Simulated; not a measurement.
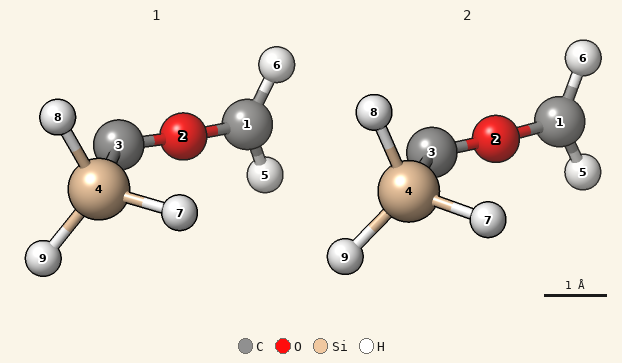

Two geometries of C₂H₅OSi (charge +1), drawn at one scale. One is the start of a relaxation, the other its converged end. A ball-and-stick model, seen from a free direction.

Level of theory: RKS PBE0-D4/def2-TZVP. (force threshold 0.005 eV/Å; at most 200 steps)

Question: Which geometry has the lower energy?

Answer: Structure 1 is the relaxed one. H9 moves most after the best rigid fit: 0.18 Å. By element the largest moves are H 0.18 Å, C 0.13 Å, O 0.05 Å, Si 0.04 Å. Some distances before and after: C1–O2 1.295 → 1.275 Å, C1–H5 1.100 → 1.081 Å, Si4–H7 1.497 → 1.479 Å, Si4–H9 1.494 → 1.476 Å. Among the angles between lasting bonds that change: O2–C3–Si4 132.9° → 129.2°, C3–Si4–H9 101.7° → 99.6°. The energy falls by 1.07 kcal/mol in 26 accepted moves (33 points after the start). Largest force component: 0.88 eV/Å at the start, 0.004 eV/Å at the end. The line search rejected the trial steps at points 2, 4, 9, 11, 15, 24, 32 of the run, counted from 0.

The PBE0-D4/def2-TZVP run behind this (9 atoms in its input) took 1.8 min of wall time on 2 threads of Intel Xeon. Command: `dft run in.yaml --threads 2 --pin off --events-out ev --progress --plain --max-ram 4352MiB`. The host was shared with other jobs. The program was a development build.
